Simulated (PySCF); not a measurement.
**Frequency calculation of CClGaO₂**

- system: CClGaO₂
- method: PBE0-D3(BJ)/def2-SVPD harmonic vibrations by differences of gradients, gas phase (PySCF 2.14.0)

The geometry comes from this level: PBE0-D3(BJ)/def2-SVPD.

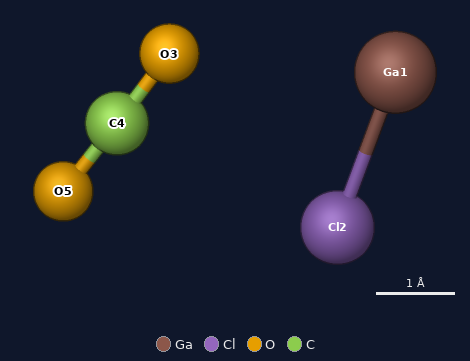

**Figure 1.** The input geometry (ball-and-stick view, seen at a tilt; atoms are numbered from 1 in the order of the input). Sticks mark near contacts.

## Key numbers

| quantity | value |
| --- | --- |
| outcome | converged |
| total energy | −2572.595568 hartree |
| hardware | 1 CPU thread, shared host |
| wall time | 3.6 min |
| peak memory | 0.66 GiB |

## Input file
```
{"job": {"kind": "irdft", "xc": "PBE0", "basis": "def2-SVPD", "disp": "d3bj", "grid": 2}, "charge": 0, "multiplicity": 1, "parts": [{"atoms": "0-1", "charge": 0, "multiplicity": 1}, {"atoms": "2-4", "charge": 0, "multiplicity": 1}]}
Ga    -0.175074    -0.289055    -0.943858
Cl    -0.032418     0.846063     1.013725
O     -1.832660     2.097536    -1.520855
C     -1.954765     2.893217    -0.679568
O     -2.092119     3.697862     0.137889
```

The first line tells a small driver script what to run in PySCF; the rest is the geometry in Å.

Run as:
```bash
OMP_NUM_THREADS=1 python <driver script> task.json out
```

## The program's output
```
coarse grid: 29272 points
cycle   1  E = -2572.4309489600  dE =  8.460e-02  |g| = 9.158e-01  |ddm| = 2.820e+00
cycle   2  E = -2572.1527642954  dE =  2.782e-01  |g| = 1.537e+00  |ddm| = 2.168e+00
cycle   3  E = -2572.5928158544  dE = -4.401e-01  |g| = 1.235e-01  |ddm| = 1.345e+00
cycle   4  E = -2572.5944418993  dE = -1.626e-03  |g| = 7.608e-02  |ddm| = 1.433e-01
cycle   5  E = -2572.5954785053  dE = -1.037e-03  |g| = 2.144e-02  |ddm| = 6.583e-02
cycle   6  E = -2572.5955450399  dE = -6.653e-05  |g| = 2.340e-03  |ddm| = 2.016e-02
cycle   7  E = -2572.5955462523  dE = -1.212e-06  |g| = 9.579e-04  |ddm| = 3.719e-03
final grid: 58664 points
cycle   8  E = -2572.5955676321  dE =  1.393e-07  |g| = 1.247e-03  |ddm| = 2.963e-03
cycle   9  E = -2572.5955672049  dE =  4.273e-07  |g| = 1.866e-03  |ddm| = 3.463e-03
cycle  10  E = -2572.5955680393  dE = -8.344e-07  |g| = 2.508e-04  |ddm| = 2.022e-03
cycle  11  E = -2572.5955680516  dE = -1.231e-08  |g| = 6.076e-05  |ddm| = 2.330e-04
cycle  12  E = -2572.5955680523  dE = -7.003e-10  |g| = 1.149e-05  |ddm| = 5.090e-05
```

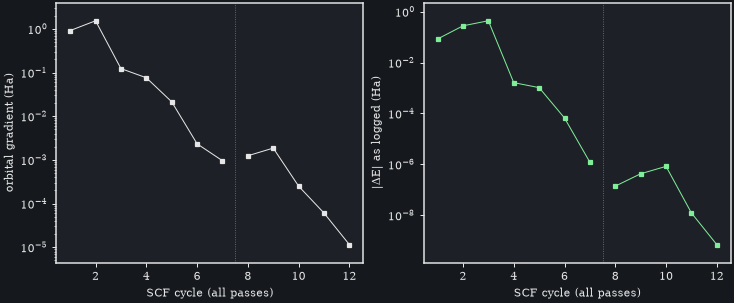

**Figure 2.** Convergence of the self-consistent field: orbital gradient and size of the energy change against the SCF cycle. The dotted line marks the change from a coarse to the final integration grid. The first 7 cycles use a coarse grid, the final grid takes over at cycle 8, and the field converges after 12 cycles in all.

```
converged SCF energy = -2572.5955680523

mode    cm-1     km/mol
  1      46.1      0.40
  2      58.0      1.03
  3      60.7      7.74
  4     110.9      0.25
  5     341.3     85.46
  6     667.0     53.43
  7     683.4     26.75
  8    1409.2      1.45
  9    2496.7    681.52
```

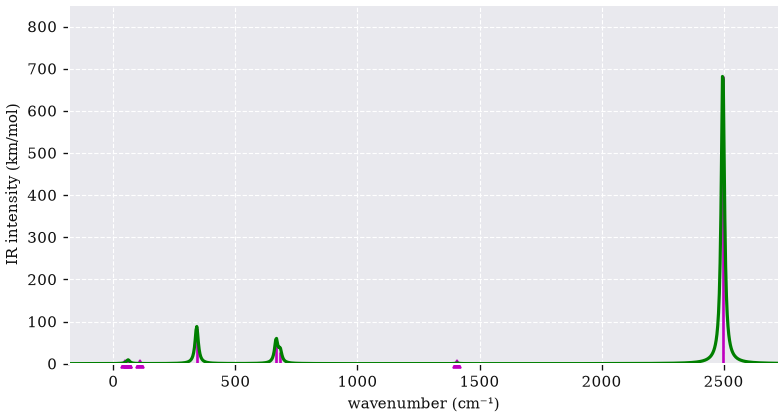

**Figure 3.** Harmonic infrared spectrum, unscaled: sticks (degenerate modes added up, dark ones marked on the axis) with a Lorentzian envelope of 16 cm⁻¹ full width, scaled to the tallest stick. 9 modes from 46 to 2497 cm⁻¹, none imaginary. The strongest line is at 2497 cm⁻¹ (682 km/mol). All modes, in cm⁻¹ (km/mol): 46 (0.4), 58 (1.0), 61 (7.7), 111 (0.2), 341 (85), 667 (53), 683 (27), 1409 (1.4), 2497 (682).

Hardware: one thread of AMD EPYC 7R43. The machine was shared with other jobs.
